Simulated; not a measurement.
Run report: CH8BNO, geometry relaxation (part 2 of 2)

The same run, continued: CH8BNO; RKS PBE0-D4/6-31G*. The input holds or restrains some coordinates. It belongs to a series of runs on one base structure; here: pulled along the bonds that form and break, towards end B.

Geometry of the input (Å):
```
B  0.0000  0.0000  0.0000
H  0.0000  0.0000  1.5400
C  1.3856  0.0000  -0.8000
H  1.7152  -1.0462  -0.9702
H  1.2491  0.5080  -1.7774
H  2.1552  0.5381  -0.2082
N  -1.3423  0.0000  -0.7750
H  -2.0112  -0.8164  -0.6764
H  -1.5914  0.8164  -1.4036
O  -0.2139  1.6086  0.5392
H  -1.1525  1.9139  0.3252
H  -0.1135  0.8538  1.5370
```

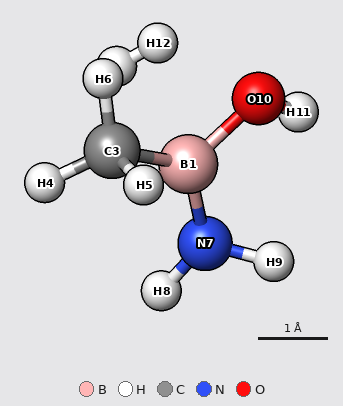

**Figure 1.** The geometry at step 6 of the log (ball-and-stick view, seen at a tilt; atoms are numbered from 1 in the order of the input).

## Trajectory as extended XYZ, continued
```
12
Properties=species:S:1:pos:R:3:forces:R:3 step=2 energy=-5372.77755
B    -0.0251    0.1225   -0.1405   -2.7297   5.7893  -1.3073
H     0.0030   -0.0271    1.7330    0.1555  -1.3333   0.9028
C     1.3942   -0.0044   -0.8019    0.2432  -1.0825   1.1351
H     1.7173   -1.0444   -0.9719    0.1139   0.3014  -0.1696
H     1.2521    0.5041   -1.7732    0.0024  -0.1746   0.3270
H     2.1550    0.5345   -0.2113   -0.1828  -0.2083  -0.2812
N    -1.3578   -0.0134   -0.7848    0.3412  -1.7481   0.5839
H    -2.0064   -0.8077   -0.6839    0.6004   0.8231  -0.8242
H    -1.5962    0.7951   -1.3953   -0.1163  -1.1989   1.0489
O    -0.2030    1.6587    0.3880    0.5117  -0.0214  -1.3888
H    -1.1536    1.9141    0.3205    0.9605  -0.6443   0.0612
H    -0.0992    0.7442    1.6521    0.1000  -0.5024  -0.0879
12
Properties=species:S:1:pos:R:3:forces:R:3 step=3 energy=-5374.19119
B    -0.0603    0.2702   -0.2629   -0.8747   4.3626  -0.3185
H     0.0073   -0.0461    1.8701    0.3521  -2.9341   1.0443
C     1.3950   -0.0139   -0.7912   -0.3218  -0.2683   0.5168
H     1.7171   -1.0439   -0.9723   -0.0933   0.0650  -0.0372
H     1.2543    0.4993   -1.7667    0.3784  -0.2504   0.2236
H     2.1523    0.5327   -0.2137   -0.1009  -0.1276  -0.1589
N    -1.3607   -0.0264   -0.7904   -0.1866  -0.6285  -0.2468
H    -1.9975   -0.8064   -0.6922    0.3579   0.1361  -0.6356
H    -1.6042    0.7815   -1.3814   -0.6935  -0.9890   0.6477
O    -0.1890    1.6897    0.2253    0.3023  -0.9252  -1.0356
H    -1.1493    1.9076    0.3152    1.0969  -0.5154  -0.0802
H    -0.0847    0.6319    1.7907   -0.2169   2.0746   0.0803
12
Properties=species:S:1:pos:R:3:forces:R:3 step=4 energy=-5375.03170
B    -0.0852    0.4320   -0.3678    0.2810  -0.3169  -0.2293
H     0.0185   -0.1084    1.9638    0.2246  -1.7804   0.3936
C     1.3796   -0.0081   -0.7791   -0.5637   0.3223  -0.0862
H     1.6863   -1.0412   -0.9573   -0.3099  -0.0364   0.1094
H     1.2941    0.4873   -1.7698    0.5459  -0.2156   0.0121
H     2.1477    0.5295   -0.2163   -0.0065  -0.0630  -0.0028
N    -1.3732   -0.0312   -0.8088    0.2858   0.4394  -0.1474
H    -1.9637   -0.8353   -0.7218    0.2745  -0.2582  -0.4044
H    -1.6856    0.7547   -1.3705   -1.0837  -0.5679   0.1310
O    -0.1664    1.7208    0.0906    0.7245   0.8959  -0.0064
H    -1.0871    1.8886    0.3083   -0.2067   0.1510   0.0174
H    -0.0847    0.5875    1.9593   -0.1659   1.4299   0.2130
12
Properties=species:S:1:pos:R:3:forces:R:3 step=5 energy=-5375.43529
B    -0.0849    0.4913   -0.3970   -0.3742   0.4443  -0.1364
H     0.0022   -0.1420    1.9252    0.0673  -1.2456   0.3100
C     1.3578    0.0064   -0.7817   -0.0361   0.1537  -0.3411
H     1.5901   -1.0588   -0.8977   -0.2378   0.0956   0.0850
H     1.4044    0.4603   -1.7999    0.2410  -0.2946   0.2853
H     2.1382    0.5002   -0.1949   -0.0232  -0.0909   0.0536
N    -1.3729   -0.0355   -0.8064    0.0903   0.9116  -0.0764
H    -1.8364   -0.9416   -0.8007    0.6266   0.4573  -0.3601
H    -1.8583    0.7382   -1.2823   -0.4284  -1.0353   0.5113
O    -0.1378    1.8020    0.1035   -0.3222  -0.3932  -0.5103
H    -1.0723    1.9845    0.3105    0.4151   0.0670  -0.0474
H    -0.0498    0.5711    1.9520   -0.0182   0.9303   0.2266
12
Properties=species:S:1:pos:R:3:forces:R:3 step=6 energy=-5375.71877
B    -0.0958    0.5432   -0.4179   -0.1717   0.5428  -0.2686
H    -0.0162   -0.1500    1.8884   -0.0028  -1.3404   0.3011
C     1.3377    0.0159   -0.7797    0.1474  -0.0390  -0.3840
H     1.5035   -1.0683   -0.8503   -0.1670   0.1547   0.0716
H     1.4800    0.4229   -1.8076    0.0591  -0.2408   0.3421
H     2.1262    0.4679   -0.1680   -0.0870  -0.0891   0.0584
N    -1.3666   -0.0150   -0.7863   -0.5228   0.2489  -0.2295
H    -1.6786   -0.9883   -0.9058    0.5919   0.9831  -0.2023
H    -2.0107    0.7032   -1.1582    0.1378  -1.0584   0.5450
O    -0.1351    1.8470    0.0921    0.5025  -0.5401  -0.6520
H    -1.0438    2.0347    0.3159   -0.5398   0.3279   0.1855
H    -0.0203    0.5630    1.9081    0.0523   1.0505   0.2327
12
Properties=species:S:1:pos:R:3:forces:R:3 step=7 energy=-5375.93018
B    -0.1027    0.6113   -0.4425   -0.3396   0.1324  -0.1281
H     0.0218   -0.1509    1.8360   -0.0167  -1.4175   0.3225
C     1.3124    0.0039   -0.7631    0.0097   0.3213  -0.2309
H     1.3994   -1.0856   -0.8151   -0.1540   0.0023   0.1058
H     1.5248    0.3789   -1.7784    0.1253  -0.1008   0.0269
H     2.1003    0.4070   -0.1225    0.0137  -0.0627   0.1002
N    -1.3444   -0.0100   -0.7761   -0.2361   0.3279  -0.1319
H    -1.5208   -0.9797   -1.0283    0.2874   0.5312  -0.0929
H    -2.0973    0.6342   -1.0246    0.0390  -0.6566   0.2628
O    -0.1684    1.9081    0.0753    0.4019  -0.4059  -0.4885
H    -1.0733    2.0990    0.3349   -0.2018   0.1685   0.0177
H     0.0285    0.5602    1.8350    0.0712   1.1598   0.2365
12
Properties=species:S:1:pos:R:3:forces:R:3 step=8 energy=-5376.05336
B    -0.1464    0.6395   -0.4745    0.0590   0.2729  -0.2278
H     0.0758   -0.1197    1.7990   -0.1068  -1.4742   0.3202
C     1.2774    0.0080   -0.7646    0.2146   0.2807  -0.0456
H     1.2960   -1.0835   -0.8632   -0.0810   0.0250   0.0334
H     1.6588    0.4201   -1.7182   -0.1365  -0.1123   0.1708
H     2.0165    0.3040   -0.0019   -0.2132  -0.1135  -0.1215
N    -1.3640   -0.0186   -0.7950   -0.3448   0.1919  -0.1356
H    -1.4265   -0.9807   -1.1104    0.1355   0.3681  -0.0279
H    -2.2274    0.5076   -0.9407    0.3539  -0.4081   0.2433
O    -0.1630    1.9291    0.0565   -0.0259  -0.2929  -0.3562
H    -1.0508    2.1828    0.3372    0.0011   0.0467  -0.1089
H     0.1341    0.5876    1.8063    0.1441   1.2157   0.2558
12
Properties=species:S:1:pos:R:3:forces:R:3 step=9 energy=-5376.10901
B    -0.1206    0.6422   -0.4664    0.0723   0.5191  -0.2160
H    -0.0152   -0.0880    1.8227   -0.1333  -1.5361   0.2357
C     1.2857    0.0068   -0.7913    0.0243   0.0290  -0.0646
H     1.2692   -1.0876   -0.8637   -0.0123   0.0344   0.0509
H     1.6246    0.3811   -1.7686    0.0315   0.0017   0.0664
H     2.0425    0.2992   -0.0548   -0.0278  -0.0322  -0.0403
N    -1.3201   -0.0225   -0.8036   -0.3997   0.1307  -0.0170
H    -1.3355   -0.9316   -1.2483   -0.0144   0.2297   0.0993
H    -2.2313    0.4304   -0.7562    0.3127  -0.3354  -0.0181
O    -0.1351    1.9228    0.0882   -0.0626  -0.3371  -0.3435
H    -1.0335    2.2074    0.2976    0.0386   0.0511  -0.0654
H     0.0495    0.6160    1.8751    0.1707   1.2451   0.3126
12
Properties=species:S:1:pos:R:3:forces:R:3 step=10 energy=-5376.11722
B    -0.1368    0.6524   -0.4685   -0.0295   0.5021  -0.0238
H     0.0231   -0.1151    1.8015   -0.2065  -1.5483   0.2359
C     1.2716    0.0113   -0.7736    0.0036  -0.0204  -0.0731
H     1.2418   -1.0795   -0.8847   -0.0122   0.0337   0.0039
H     1.6646    0.4229   -1.7130    0.0083  -0.0104   0.0003
H     2.0036    0.2540    0.0023   -0.0088   0.0184   0.0280
N    -1.3352   -0.0190   -0.8011   -0.0931   0.0540  -0.0717
H    -1.3317   -0.9165   -1.2611    0.0018   0.0503   0.0316
H    -2.2614    0.3764   -0.7059    0.0996  -0.0782   0.0178
O    -0.1502    1.9223    0.1087   -0.1111  -0.1851  -0.5132
H    -1.0444    2.2846    0.1731    0.1167  -0.0743   0.0365
H     0.1352    0.5825    1.8530    0.2311   1.2583   0.3278
```

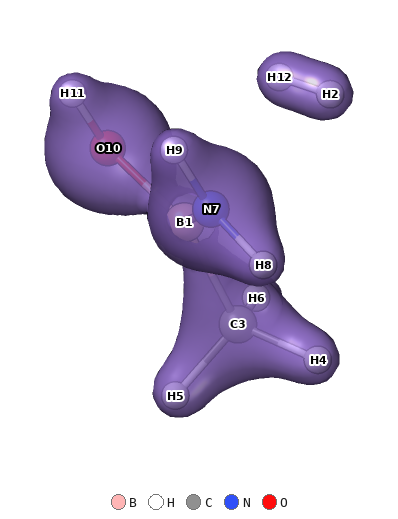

**Figure 2.** Isosurface of the total electron density at 1 e/Å³ (purple), seen at an oblique angle. At this value the surface falls into two separate pieces. It is pinched off along the B···H (2.34 Å) contacts. On the grid the lowest density along these lines, outside the cores, is 0.11 e/Å³ (B···H, 2.34 Å), 1.4 e/Å³ (B–O, 1.39 Å), 1.4 e/Å³ (B–N, 1.41 Å) and 1.2 e/Å³ (C–B, 1.58 Å).

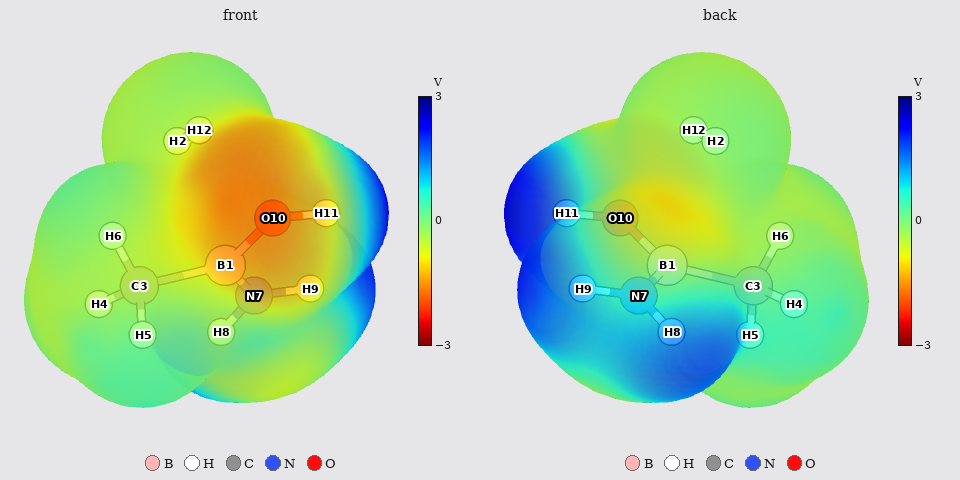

**Figure 3.** The molecular electrostatic potential painted on the density surface at 0.002 e/bohr³, seen at a tilt and from behind; the colour scale runs from red (negative) to blue (positive).

## Results in brief

```csv
quantity,value
outcome,converged under the restraints of the input
total energy,−5376.1172 eV
mean-field energy,−5375.9697 eV
"largest force (length of the vector) at the end, held atoms and coordinates included",1.580 eV/Å
hardware,"1 thread of Intel Xeon (Sapphire Rapids), 32 GiB of memory available, shared host"
wall time,28 s
peak memory,0.17 GiB
```
